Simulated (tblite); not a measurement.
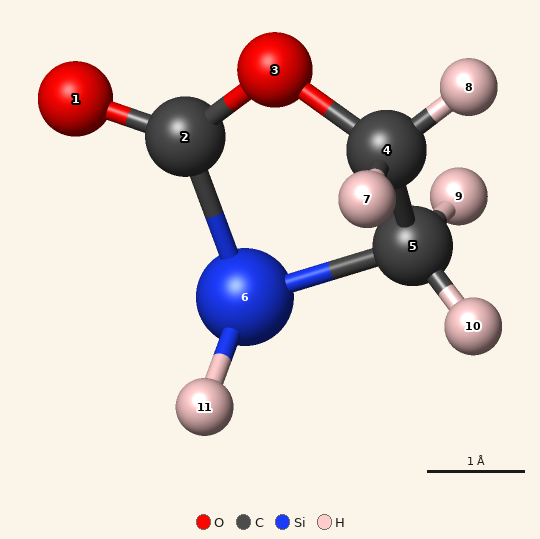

Figure 1. The input geometry (ball-and-stick view, seen at a tilt; atoms are numbered from 1 in the order of the input). Bond lengths as drawn: C–C 1.52 Å, C–H 1.09 to 1.10 Å, C–O 1.23 to 1.46 Å, C–Si 1.90 to 1.91 Å and H–Si 1.49 Å.

# Geometry relaxation, with input and output: C3H5O2Si

The run: geometry relaxation of C3H5O2Si, multiplicity 2, SMILES O=C1OCC[SiH]1. Method and program: GFN2-xTB geometry optimisation, gas phase (tblite 0.8.0).

It belongs to a series of runs on one base structure; here: H removed from Si.

**Log**
```
step      E/eV     max force
  0    -510.25447    2.071
  1    -510.30651    2.462
  2    -510.36544    0.858
  3    -510.40500    0.708
  4    -510.43613    0.874
  5    -510.45319    0.581
  6    -510.46541    0.240
  7    -510.46977    0.272
  8    -510.47272    0.193
  9    -510.47428    0.132
 10    -510.47558    0.110
 11    -510.47682    0.138
 12    -510.47782    0.108
 13    -510.47860    0.083
 14    -510.47945    0.107
 15    -510.48057    0.131
 16    -510.48182    0.142
 17    -510.48294    0.100
 18    -510.48400    0.091
 19    -510.48528    0.145
 20    -510.48707    0.181
 21    -510.48936    0.171
 22    -510.49181    0.154
 23    -510.49416    0.150
 24    -510.49662    0.203
 25    -510.49917    0.215
 26    -510.50093    0.134
 27    -510.50186    0.068
 28    -510.50248    0.060
 29    -510.50308    0.086
 30    -510.50377    0.083
 31    -510.50439    0.059
 32    -510.50494    0.078
 33    -510.50556    0.086
 34    -510.50648    0.096
 35    -510.50786    0.095
 36    -510.50879    0.077
 37    -510.50926    0.050
 38    -510.50956    0.041
 39    -510.50978    0.040
 40    -510.50991    0.021
 41    -510.50996    0.019
 42    -510.50999    0.016
 43    -510.51002    0.017
 44    -510.51005    0.015
 45    -510.51007    0.014
 46    -510.51009    0.014
 47    -510.51012    0.015
 48    -510.51015    0.018
 49    -510.51019    0.019
 50    -510.51023    0.018
 51    -510.51027    0.013
 52    -510.51029    0.015
 53    -510.51030    0.011
 54    -510.51031    0.007
```

**Trajectory as extended XYZ (Å, eV, eV/Å), 10 of the 55 frames kept, from step=0 to step=54**
```
11
Properties=species:S:1:pos:R:3:forces:R:3 step=0 energy=-510.25447
O     2.8206   -0.2405    0.1835   -1.9020  -0.8080  -0.1430
C     1.5924   -0.2070    0.0770    2.0160  -0.2950   0.1710
O     0.7780   -1.2963   -0.0226   -0.0570   1.3450   0.1000
C    -0.6235   -0.9113    0.0745    0.3790  -0.0530   0.1270
C    -0.8696    0.4648   -0.5297   -0.1990   0.3680  -0.3710
Si    0.6806    1.4544   -0.0294   -0.5380   0.0510   0.6680
H    -0.8945   -0.9381    1.1419    0.0830   0.1150  -0.1430
H    -1.2181   -1.6715   -0.4259    0.1850  -0.2460  -0.1450
H    -0.8775    0.3926   -1.6285   -0.3520  -0.1190   0.3010
H    -1.8058    0.9144   -0.1837    0.1290  -0.3640  -0.1850
H     0.4228    2.0413    1.3168    0.2540   0.0060  -0.3800
11
Properties=species:S:1:pos:R:3:forces:R:3 step=6 energy=-510.46541
O     2.8156   -0.3777    0.1831    0.1090   0.0900   0.0080
C     1.6351   -0.1751    0.0943   -0.0620  -0.2240   0.0590
O     0.7720   -1.2069   -0.0216    0.0350  -0.1480  -0.0410
C    -0.6113   -0.8882    0.0670    0.0590  -0.0210   0.0210
C    -0.8898    0.4754   -0.5447   -0.0970   0.0760  -0.0470
Si    0.6427    1.4572    0.0139    0.1160   0.0610  -0.0220
H    -0.8876   -0.9142    1.1283   -0.0620   0.0690   0.0210
H    -1.1523   -1.6915   -0.4384    0.0990  -0.0440  -0.0460
H    -0.9356    0.3760   -1.6287   -0.0780   0.0290  -0.0490
H    -1.8353    0.8733   -0.1997   -0.1620  -0.0150   0.0220
H     0.4519    2.0745    1.3207    0.0440   0.1280   0.0750
11
Properties=species:S:1:pos:R:3:forces:R:3 step=12 energy=-510.47782
O     2.8225   -0.3758    0.1878   -0.0890  -0.0120   0.0200
C     1.6353   -0.1948    0.1056    0.0950   0.0410   0.0300
O     0.7748   -1.2225   -0.0233    0.0020   0.0120   0.0080
C    -0.6066   -0.8872    0.0613   -0.0180  -0.0420  -0.0120
C    -0.8992    0.4825   -0.5459   -0.0200  -0.0670   0.0000
Si    0.6496    1.4485    0.0251   -0.0140   0.0000  -0.0530
H    -0.8955   -0.8985    1.1210    0.0000  -0.0260  -0.0230
H    -1.1284   -1.7002   -0.4474   -0.0340  -0.0020  -0.0180
H    -0.9605    0.3883   -1.6308    0.0110   0.0460  -0.0110
H    -1.8576    0.8590   -0.1982    0.0280  -0.0130   0.0520
H     0.4709    2.1032    1.3188    0.0390   0.0620   0.0070
11
Properties=species:S:1:pos:R:3:forces:R:3 step=18 energy=-510.48400
O     2.8195   -0.3737    0.2139   -0.0620   0.0090   0.0450
C     1.6330   -0.1938    0.1226    0.0030   0.0050  -0.0280
O     0.7785   -1.2291   -0.0195   -0.0310   0.0080  -0.0250
C    -0.6067   -0.9051    0.0464   -0.0190   0.0520  -0.0060
C    -0.9059    0.4714   -0.5436    0.0250   0.0570   0.0410
Si    0.6423    1.4449    0.0218    0.0430  -0.0210   0.0060
H    -0.9059   -0.9117    1.1035   -0.0040  -0.0890  -0.0170
H    -1.1307   -1.7153   -0.4680    0.0650   0.0280  -0.0070
H    -0.9765    0.4214   -1.6322   -0.0270  -0.0640   0.0580
H    -1.8566    0.8374   -0.1648    0.0020   0.0070  -0.0120
H     0.5145    2.1563    1.2938    0.0050   0.0080  -0.0550
11
Properties=species:S:1:pos:R:3:forces:R:3 step=24 energy=-510.49662
O     2.7939   -0.3707    0.3128    0.2000  -0.0250   0.0200
C     1.6167   -0.1922    0.1475   -0.0570  -0.0390   0.0540
O     0.7749   -1.2315   -0.0349    0.0720  -0.0340   0.0100
C    -0.6113   -0.9263    0.0193    0.0400  -0.0600   0.0190
C    -0.9168    0.4724   -0.5078   -0.0300   0.0120   0.0080
Si    0.6546    1.4425    0.0019   -0.0860   0.0520   0.0010
H    -0.9344   -1.0148    1.0636    0.0090   0.0310   0.0690
H    -1.1019   -1.7226   -0.5417   -0.0500   0.0170  -0.1280
H    -1.0287    0.4452   -1.5925   -0.0320  -0.0120  -0.0040
H    -1.8570    0.8158   -0.0896   -0.0390   0.1050   0.0230
H     0.6153    2.2847    1.1954   -0.0280  -0.0460  -0.0730
11
Properties=species:S:1:pos:R:3:forces:R:3 step=30 energy=-510.50377
O     2.7970   -0.3697    0.3656   -0.0830  -0.0070  -0.0020
C     1.6191   -0.1973    0.1767    0.0500   0.0070  -0.0050
O     0.7829   -1.2385   -0.0334   -0.0100   0.0190   0.0060
C    -0.6095   -0.9413    0.0055    0.0010  -0.0060   0.0120
C    -0.9299    0.4730   -0.4872    0.0070  -0.0650   0.0020
Si    0.6526    1.4324   -0.0105    0.0660  -0.0140  -0.0270
H    -0.9410   -1.0655    1.0457   -0.0190   0.0080  -0.0370
H    -1.0909   -1.7126   -0.6025    0.0300   0.0300   0.0220
H    -1.0705    0.4543   -1.5690   -0.0410   0.0280   0.0050
H    -1.8573    0.8274   -0.0428    0.0450  -0.0070   0.0150
H     0.6529    2.3404    1.1260   -0.0470   0.0070   0.0100
11
Properties=species:S:1:pos:R:3:forces:R:3 step=36 energy=-510.50879
O     2.7899   -0.3805    0.4369    0.0430   0.0020   0.0150
C     1.6210   -0.2041    0.2064    0.0090  -0.0030  -0.0190
O     0.7903   -1.2445   -0.0195   -0.0170  -0.0050   0.0180
C    -0.6028   -0.9551   -0.0146   -0.0260   0.0260  -0.0380
C    -0.9278    0.4706   -0.4684   -0.0110   0.0580   0.0090
Si    0.6756    1.4248   -0.0450   -0.0310  -0.0280  -0.0380
H    -0.9674   -1.1264    1.0063   -0.0040   0.0310   0.0020
H    -1.0617   -1.6994   -0.6668    0.0110  -0.0720  -0.0240
H    -1.1519    0.4835   -1.5364    0.0410  -0.0110   0.0330
H    -1.8168    0.8314    0.0430   -0.0040   0.0060   0.0350
H     0.6571    2.4024    1.0321   -0.0110  -0.0050   0.0080
11
Properties=species:S:1:pos:R:3:forces:R:3 step=42 energy=-510.50999
O     2.7921   -0.3830    0.4457    0.0020   0.0010  -0.0050
C     1.6247   -0.2062    0.2068   -0.0060   0.0030   0.0040
O     0.7904   -1.2449   -0.0123    0.0030  -0.0050   0.0070
C    -0.6038   -0.9553   -0.0200    0.0050   0.0030   0.0020
C    -0.9282    0.4734   -0.4647    0.0010   0.0070  -0.0030
Si    0.6804    1.4225   -0.0568   -0.0130   0.0030  -0.0020
H    -0.9741   -1.1259    0.9988   -0.0090  -0.0070   0.0020
H    -1.0530   -1.7045   -0.6761    0.0100   0.0000   0.0020
H    -1.1608    0.4886   -1.5295   -0.0010   0.0070   0.0020
H    -1.8079    0.8362    0.0619    0.0000  -0.0010  -0.0040
H     0.6457    2.4018    1.0201    0.0090  -0.0120  -0.0040
11
Properties=species:S:1:pos:R:3:forces:R:3 step=48 energy=-510.51015
O     2.7908   -0.3812    0.4546   -0.0060   0.0020  -0.0030
C     1.6238   -0.2059    0.2119   -0.0010   0.0060  -0.0080
O     0.7905   -1.2456   -0.0052    0.0060   0.0040   0.0100
C    -0.6041   -0.9574   -0.0231    0.0060  -0.0110   0.0040
C    -0.9301    0.4737   -0.4609   -0.0010  -0.0090   0.0010
Si    0.6801    1.4211   -0.0627    0.0180   0.0020   0.0010
H    -0.9820   -1.1373    0.9914   -0.0080   0.0020  -0.0030
H    -1.0439   -1.7051   -0.6872   -0.0050   0.0080  -0.0060
H    -1.1709    0.4957   -1.5234   -0.0050  -0.0090  -0.0060
H    -1.8053    0.8353    0.0736   -0.0060   0.0030   0.0030
H     0.6565    2.4092    1.0050    0.0020   0.0020   0.0070
11
Properties=species:S:1:pos:R:3:forces:R:3 step=54 energy=-510.51031
O     2.7915   -0.3778    0.4527    0.0030   0.0020  -0.0020
C     1.6242   -0.2038    0.2109    0.0030  -0.0030   0.0020
O     0.7904   -1.2450    0.0073   -0.0040   0.0010  -0.0020
C    -0.6042   -0.9581   -0.0225   -0.0060   0.0030  -0.0010
C    -0.9304    0.4735   -0.4599    0.0000  -0.0020  -0.0010
Si    0.6817    1.4227   -0.0685   -0.0040   0.0000   0.0030
H    -0.9914   -1.1417    0.9878   -0.0020   0.0000  -0.0020
H    -1.0386   -1.7029   -0.6935    0.0020   0.0000   0.0000
H    -1.1755    0.4940   -1.5218    0.0010  -0.0040   0.0020
H    -1.8044    0.8360    0.0768    0.0070   0.0000   0.0000
H     0.6621    2.4056    1.0048    0.0000   0.0030   0.0000
```

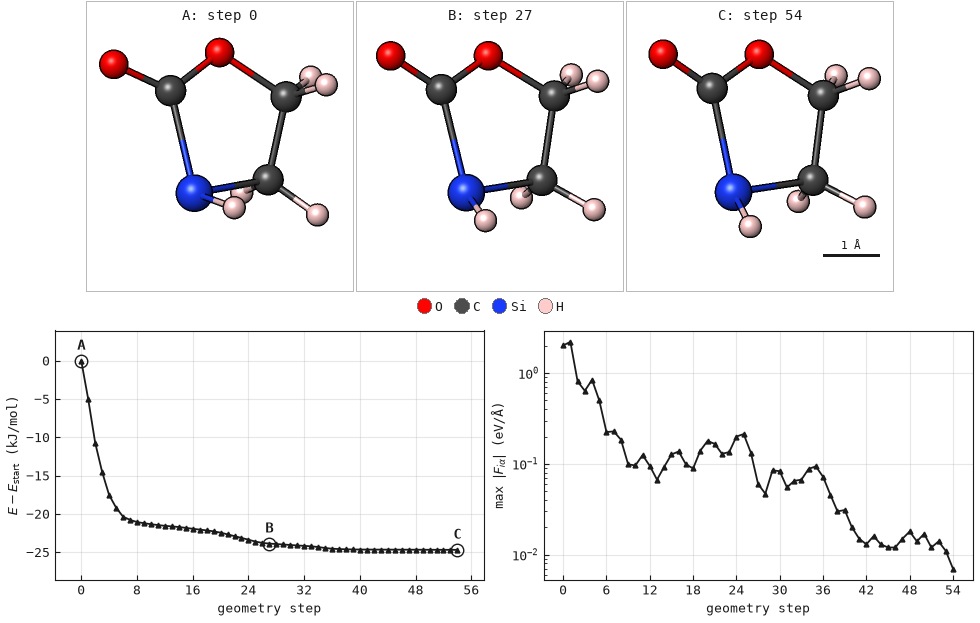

Figure 2. Frames of the relaxation (ball-and-stick view, seen at a tilt) above the curves, on which the letters mark them (steps are counted from 0).

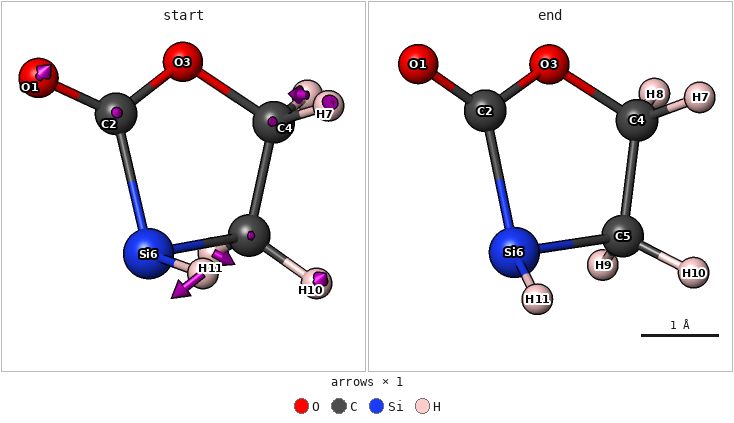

Figure 3. Before (left) and after (right) the relaxation, at one scale (ball-and-stick view, seen at a tilt). The pink arrows give the displacements, at true length. Over 54 geometry steps the energy falls by 24.7 kJ/mol. Largest force component: 2 eV/Å at the start, 0.007 eV/Å at the end. H11 moves most after the best rigid fit: 0.55 Å. Largest moves by element: H 0.55 Å, O 0.29 Å, C 0.13 Å, Si 0.06 Å. Distances before and after: Si6–H11 1.491 → 1.455 Å, O3–C4 1.457 → 1.424 Å, O1–C2 1.233 → 1.205 Å, C2–O3 1.364 → 1.349 Å. Among the angles that change: C5–Si6–H11 107.5° → 118.4°, O1–C2–Si6 120.5° → 129.3°, C2–Si6–H11 112.1° → 118.4°. (Atoms are counted from 1 in the order of the input.)

The run was set up as follows.

**Input**
```
{"job": {"kind": "relax", "xc": "GFN2-xTB", "basis": "xTB"}, "charge": 0, "multiplicity": 2}
O      2.820600    -0.240500     0.183500
C      1.592400    -0.207000     0.077000
O      0.778000    -1.296300    -0.022600
C     -0.623500    -0.911300     0.074500
C     -0.869600     0.464800    -0.529700
Si     0.680600     1.454400    -0.029400
H     -0.894500    -0.938100     1.141900
H     -1.218100    -1.671500    -0.425900
H     -0.877500     0.392600    -1.628500
H     -1.805800     0.914400    -0.183700
H      0.422800     2.041300     1.316800
```

The first line tells a small driver script what to run in tblite; the rest is the geometry in Å.

Launched with:
```bash
OMP_NUM_THREADS=1 python <driver script> task.json out
```

**Summary**

```json
{"quantity": "outcome", "value": "converged"}
{"quantity": "total energy", "value": "−510.5103 eV"}
{"quantity": "hardware", "value": "1 CPU thread, shared host"}
{"quantity": "peak memory", "value": "0.17 GiB"}
```

Time and hardware: the GFN2-xTB geometry optimisation behind this (11 atoms in its input) took 0.37 s of wall time on one thread of Arm Neoverse V1. The machine was shared with other jobs.
